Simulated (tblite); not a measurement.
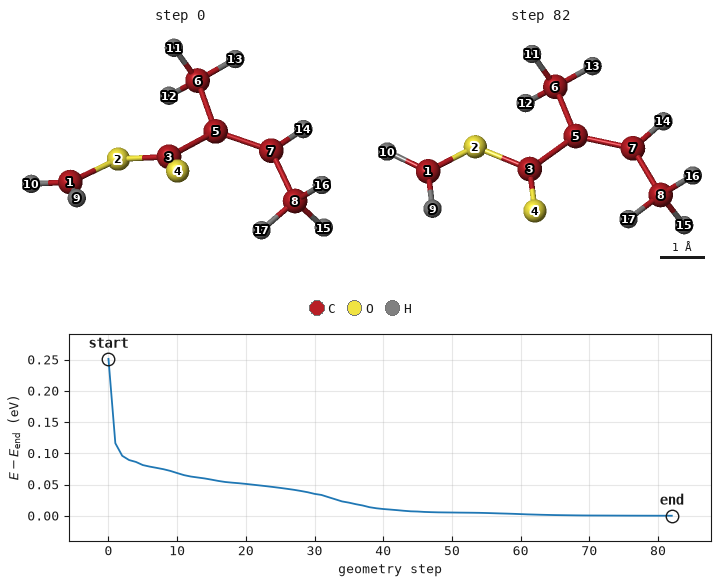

First and last geometry of a relaxation of C$_{6}$H$_{9}$O$_{2}$ (multiplicity 2), with the history of the run. A ball-and-stick model, seen from a free direction.

Theory: tblite 0.8.0, GFN2-xTB geometry optimisation, gas phase. 

Read the history and describe the run.

Answer. It converged. After 82 geometry steps the energy has fallen by 0.251 eV. The atom that moves furthest after the best rigid fit is O4 (1.11 Å). By element the largest moves are O 1.11 Å, H 0.83 Å, C 0.35 Å. Among the contacts that change: C1–O2 1.399 → 1.325 Å, C3–C5 1.499 → 1.465 Å, O2–C3 1.358 → 1.375 Å, C7–C8 1.498 → 1.485 Å. Bond angles that change, for instance: O2–C3–O4 128.5° → 120.4°, O4–C3–C5 123.2° → 128.6°, C1–O2–C3 115.2° → 119.7°. Among other motions, groups turn about C3–C5 by about 40°. The run took 0.47 s on 1 thread of Arm Neoverse V1, on a shared host.

```
step  E − E(0), eV
   0        0.0000
   1       -0.1351
   2       -0.1553
   3       -0.1621
   4       -0.1651
   5       -0.1701
   6       -0.1726
   7       -0.1746
   8       -0.1767
   9       -0.1795
  10       -0.1829
  14       -0.1915
  18       -0.1983
  21       -0.2015
  25       -0.2067
  29       -0.2136
  33       -0.2249
  37       -0.2348
  40       -0.2405
  44       -0.2442
  48       -0.2458
  52       -0.2464
  55       -0.2469
  59       -0.2482
  63       -0.2497
  67       -0.2505
  71       -0.2509
  74       -0.2510
  78       -0.2512
  82       -0.2513
```
